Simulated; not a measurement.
# Where Cl sits on Rh(111)

Cl atoms on one face of a Rh(111) slab of four planes, one for every nine atoms of the outermost plane. The atoms were relaxed with PBE. Deeper planes are drawn paler.

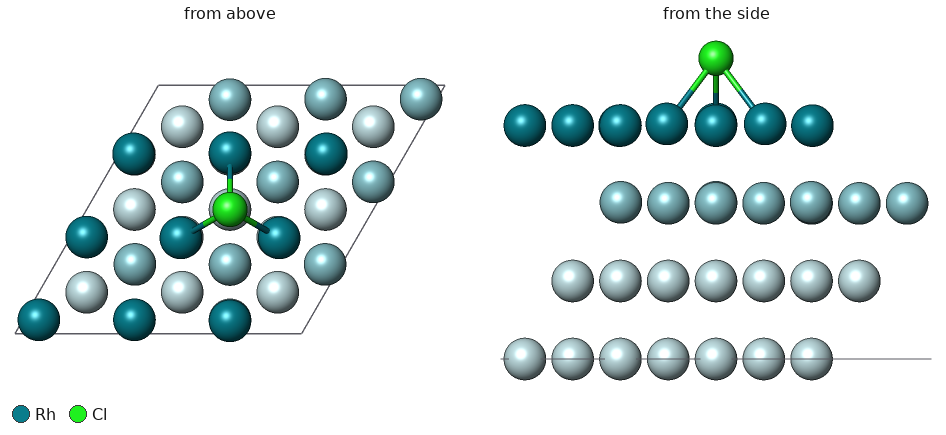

Each Cl sits in a hollow between three atoms, 1.88 Å above the outermost plane of Rh, with Cl–Rh distances of 2.44 Å. No atom of the second plane lies below it, which makes it the fcc hollow. Whether another site would be lower in energy isn't told by this run.

Cost of the run (relaxation of atoms, PBE, Rh36Cl, 37 atoms, k-mesh 4×4×1, cutoff 420 eV): 6.1 min of wall time on 4 threads of Arm Neoverse V2, shared host.
